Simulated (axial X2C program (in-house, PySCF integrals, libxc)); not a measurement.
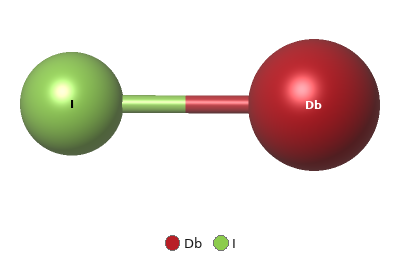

*The molecule at the reference distance of 2.723 Å.*

## Run report: DbI, relativistic diatomic calculation

- system: DbI, single determinant with Ω = 1.
- method: PBE0, two-component X2C with atomic mean-field Coulomb and Gaunt terms, Db dyall-v2z, I dyall-v2z (cores contracted) (axial X2C program (in-house, PySCF integrals, libxc))

Results in brief:

```
                 quantity                                                                 value
                  outcome                                                             converged
           bond length rₑ                                                               2.711 Å
                       ωₑ                                                            174.5 cm⁻¹
    energy at the minimum                                                  −46755.56324 hartree
depth below the fragments                                                               2.27 eV
                 hardware  1 thread of Arm Neoverse N1, 98 GiB of memory available, shared host
                wall time                                                                  27 s
              peak memory                                                              0.55 GiB
```

Notes:

Caveats: 6 of the 10 points asked for were kept.

The input:
```
{"zs": [105, 53], "q": 0, "bas": ["dyall-v2z", "dyall-v2z"], "levels": ["PBE0", "HF", "TPSS", "r2SCAN"], "cc": false, "r0": 2.82, "npts": 10, "nst": 2, "ntry": 6}
```

The line is the task of a batch: nuclear charges, charge, bases, the levels to run, a first guess of the distance and further settings. This report covers PBE0 with spin-orbit coupling. The log is that of the reference distance 2.723 Å.

The run was one of a batch that the task file lists, launched with:
```bash
python <driver script> task.json out
```

The program's output:
```
two-component X2C + atomic mean field  PBE0
basis functions 231  fitting functions 1319  grid points 5802
iter        total energy     max residual
   1     -46755.557137269     2.02e+00
   2     -46755.563193318     9.20e-04
   3     -46755.563211084     5.74e-03
   4     -46755.563212012     5.04e-04
   5     -46755.563212359     9.01e-04
   6     -46755.563212416     2.74e-05
   7     -46755.563212432     1.32e-04
   8     -46755.563212439     2.29e-05
   9     -46755.563212442     4.02e-05
  10     -46755.563212443     2.19e-06
converged
one-electron -65364.31554853  Coulomb 18394.42042129  exact exchange -199.68515852  xc functional -613.89924533  nuclear repulsion 1081.48041820  atomic mean-field constant -53.56409956
```

The points of the curve:

| R (Å) | E (hartree) | dipole (D; origin at the first atom, positive when the second is positive) | highest filled (eV) | lowest empty (eV) |
| --- | --- | --- | --- | --- |
| 2.560 | −46755.558224 | −0.15 | −4.42 | −2.83 |
| 2.641 | −46755.562283 | −0.54 | −4.55 | −2.94 |
| 2.723 | −46755.563212 | −0.97 | −4.67 | −3.05 |
| 2.818 | −46755.561470 | −1.51 | −4.82 | −3.17 |
| 2.914 | −46755.557619 | −2.08 | −4.95 | −3.30 |
| 3.036 | −46755.550700 | −2.82 | −5.12 | −3.45 |

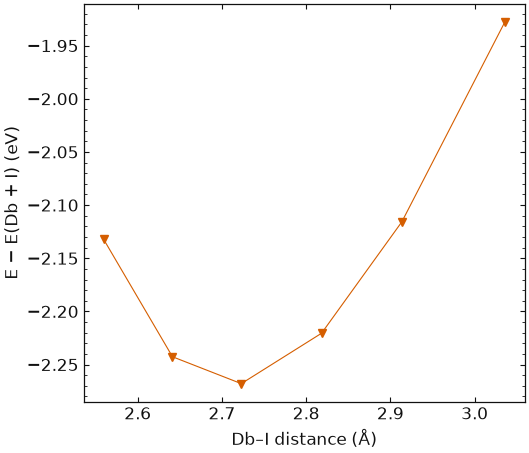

*Energy at 6 bond lengths, for one set of occupations held fixed; the line joins the points.*

A polynomial of degree 4 through 6 points gives rₑ = 2.711 Å, ωₑ = 174.5 cm⁻¹, ωₑxₑ = 0.30 cm⁻¹ and Bₑ = 0.02663 cm⁻¹. The minimum lies 2.27 eV below Db + I, each computed as one determinant at the same level.

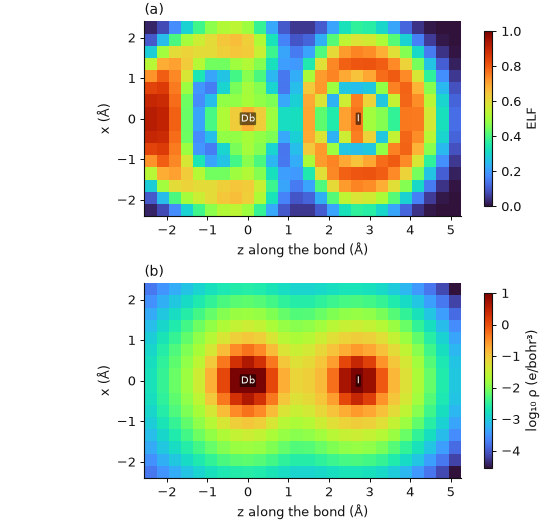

*(a) electron localisation function; (b) electron density on a logarithmic scale, in a plane that holds the axis, at 2.72 Å, on points 0.3 Å apart (one half computed, the other mirrored); the structure near the nuclei is finer than these points.*

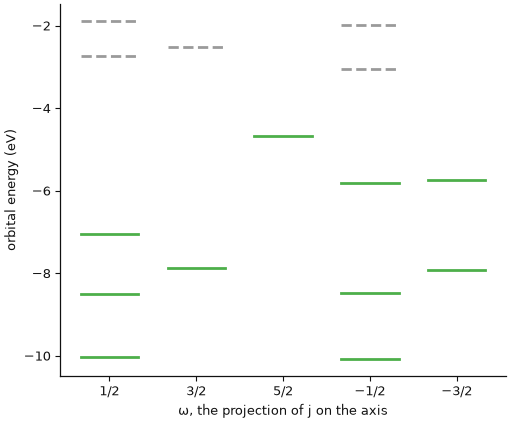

*Orbital energies near the frontier at 2.72 Å, filled (solid) and empty (dashed).*

The highest filled spinor (5/2; 100 % Db d) lies at −4.67 eV, the lowest empty one (−1/2; 82 % Db d, 7 % Db p) at −3.05 eV.
